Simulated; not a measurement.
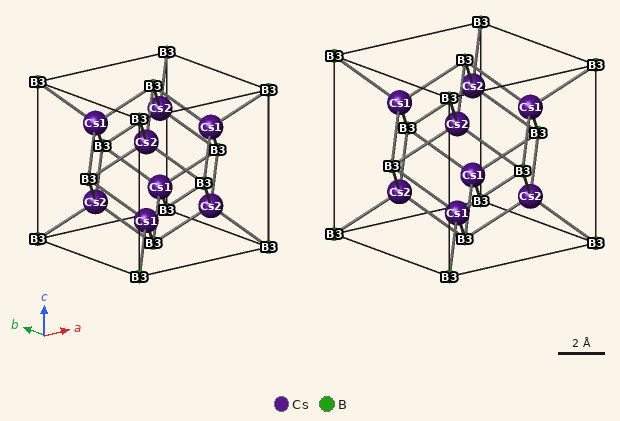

Two geometries of crystalline Cs2B (built on the fluorite_225 type) (coarse preliminary run), drawn at one scale. One is the start of a relaxation, the other its converged end. The picture is a ball-and-stick view of the conventional cell (4 times the calculation's cell), seen from a free direction. Lengths and directions refer to the drawn axes.

Theory: DFT PBE, scalar-relativistic, plane waves, PAW. (plane-wave cutoff 420 eV; k-point mesh 4 × 4 × 4; occupations gaussian; smearing width 0.1 eV; no spin polarisation; cell and atoms relaxed; force threshold 0.04 eV/Å; at most 70 steps)

**Which geometry has the lower energy?**

The right one is the relaxed one. Case: anti-fluorite type (Fm-3m, No. 225). After 3 accepted moves (4 points after the start) the energy has fallen by 200 meV per atom. All forces vanish by symmetry, so only the cell relaxes. Pressure: 5.81 GPa at the start and 0.21 GPa at the end. The SCF was repeated once at an unchanged geometry on a basis and grid sized afresh for the cell, which shifted the energy by 6.2 meV per atom at most. The atoms keep their places relative to the cell (all moves are under 0.005 Å). The volume changes by +45.8 %, with a = b = c 7.252 → 8.223 Å (+13.4 %). Near-neighbour distances that change, for instance: Cs1–B3 3.140 → 3.560 Å. The space group stays Fm-3m (No. 225). The run took 6.9 s on 1 thread of Arm Neoverse V1, on a shared host, peak memory 0.35 GiB.
